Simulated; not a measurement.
# Layer-resolved density of states of Se/Li(100)

The density of states of Se/Li(100), projected onto the atoms of each layer (PBE, 5 × 5 k-points in the plane). Symbols along the top name the layers, the dashed line is the Fermi level. The brightest or darkest 1 % of values share one colour.

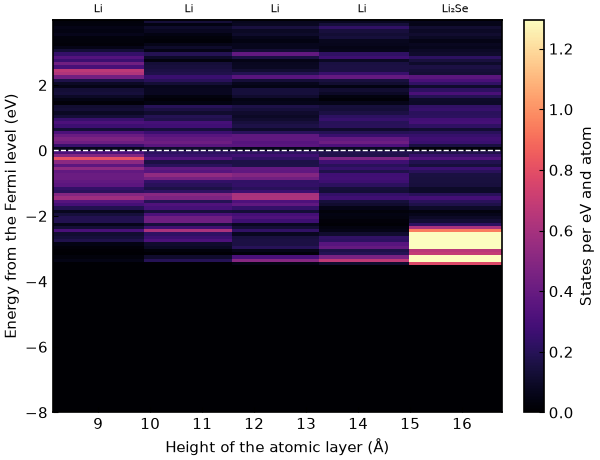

The filled Li₂Se states in this window gather around −3.0 eV: 83 % of them lie within 0.75 eV of it. Within 1 eV of the Fermi level the Li layer at 9.0 Å has the most states, 0.37 per eV and atom, and the Li₂Se layer at 15.9 Å the fewest, 0.20. There is one Se atom to 24.4 Å² of surface. Se sits on the upper face alone, at bridge sites; whether it would rather sit elsewhere isn't told here. The lower face is bare.

Values given without a source come from calculations.

Measured cost: 8.4 min on 4 threads of Arm Neoverse N1, shared host (relaxation of atoms and DOS, PBE, Li10Se, 22 atoms, k-mesh 5×5×1, cutoff 420 eV).
